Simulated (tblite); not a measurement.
## Frequency calculation, with input and output: C₃H₉B₃FN₃

System: C₃H₉B₃FN₃.
Method: GFN2-xTB harmonic vibrations, gas phase (tblite 0.8.0).

It belongs to a series of runs on one base structure; here: H on B replaced by F.

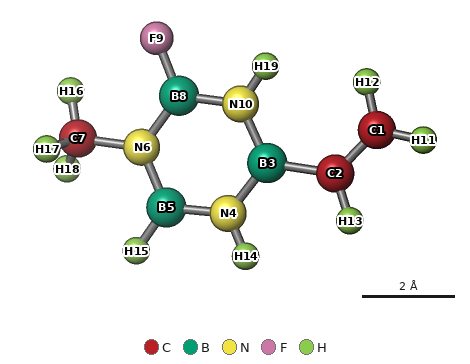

Fig. 1: The structure (ball-and-stick view, seen at a tilt; atoms are numbered from 1 in the order of the input).

Input:
```
{"job": {"kind": "ir", "xc": "GFN2-xTB", "basis": "xTB"}, "charge": 0, "multiplicity": 1}
C      3.560556    -0.060828    -0.705620
C      2.706840     0.179338     0.282658
B      1.145667     0.097998     0.194527
N      0.332825     0.268529     1.348450
B     -1.081073     0.202759     1.343385
N     -1.738735    -0.045135     0.105827
C     -3.192930    -0.101009     0.040273
B     -0.963384    -0.216307    -1.069139
F     -1.562264    -0.458487    -2.252909
N      0.446060    -0.145989    -1.016804
H      4.631067     0.009474    -0.584183
H      3.226818    -0.346492    -1.691103
H      3.133557     0.454223     1.243047
H      0.794459     0.440497     2.228954
H     -1.700692     0.342145     2.329141
H     -3.506662    -0.557522    -0.896950
H     -3.615746     0.905083     0.094956
H     -3.586061    -0.684421     0.872637
H      0.959894    -0.274606    -1.874610
```

The first line tells a small driver script what to run in tblite; the rest is the geometry in Å.

Run as:
```bash
OMP_NUM_THREADS=1 python <driver script> task.json out
```

The program's output:
```
mode    cm-1     km/mol
  1      23.2      0.15
  2      31.1      0.01
  3      93.5      0.22
  4     139.7      1.80
  5     146.0      0.44
  6     238.1      0.25
  7     272.1      5.62
  8     309.7      0.24
  9     321.2      3.10
 10     403.3      1.76
 11     410.0      3.87
 12     432.4      1.46
 13     487.0      0.90
 14     567.2     58.18
 15     623.3      5.39
 16     636.3     17.68
 17     706.9      1.46
 18     708.6      4.04
 19     722.7    136.94
 20     801.3    190.31
 21     821.6     19.15
 22     922.3     19.05
 23     998.4      9.10
 24    1018.1     12.97
 25    1028.5      4.83
 26    1041.4     13.84
 27    1081.7     29.04
 28    1109.6      2.34
 29    1150.0     43.12
 30    1177.8     32.90
 31    1188.8      7.45
 32    1230.8     14.80
 33    1282.3     13.41
 34    1315.2     14.96
 35    1347.1     13.22
 36    1396.8    612.92
 37    1416.3    289.62
 38    1423.8     32.80
 39    1436.6    709.42
 40    1480.0      8.97
 41    1490.8     23.56
 42    1669.0     20.32
 43    2608.1    195.85
 44    2958.7     47.19
 45    2997.8     43.54
 46    3011.0     60.74
 47    3021.3     19.60
 48    3074.7     43.97
 49    3091.3     68.15
 50    3458.5      0.71
 51    3473.4      0.46
```

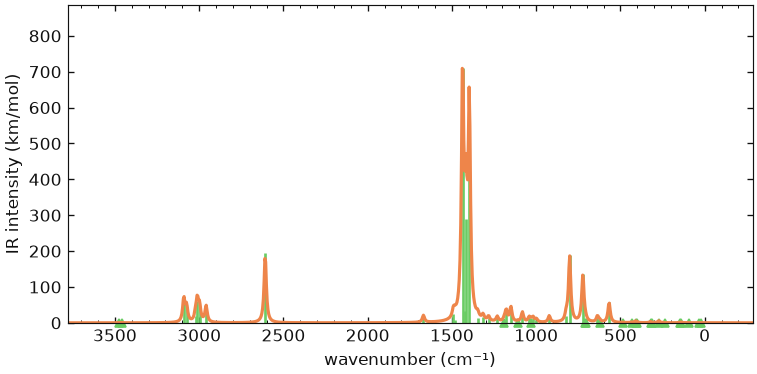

Fig. 2: Harmonic infrared spectrum, unscaled: sticks (degenerate modes added up, dark ones marked on the axis) with a Lorentzian envelope of 16 cm⁻¹ full width, scaled to the tallest stick. 51 modes from 23 to 3473 cm⁻¹, none imaginary. The strongest line is at 1437 cm⁻¹ (709 km/mol).

Summary:

| quantity | value |
| --- | --- |
| outcome | converged |
| total energy | −773.4973 eV |
| zero-point energy | 89.7710 kcal/mol |
| hardware | 1 CPU thread, shared host |
| wall time | 1.2 s |
| peak memory | 0.18 GiB |

Hardware used: one thread of Arm Neoverse N1. The machine was shared with other jobs.
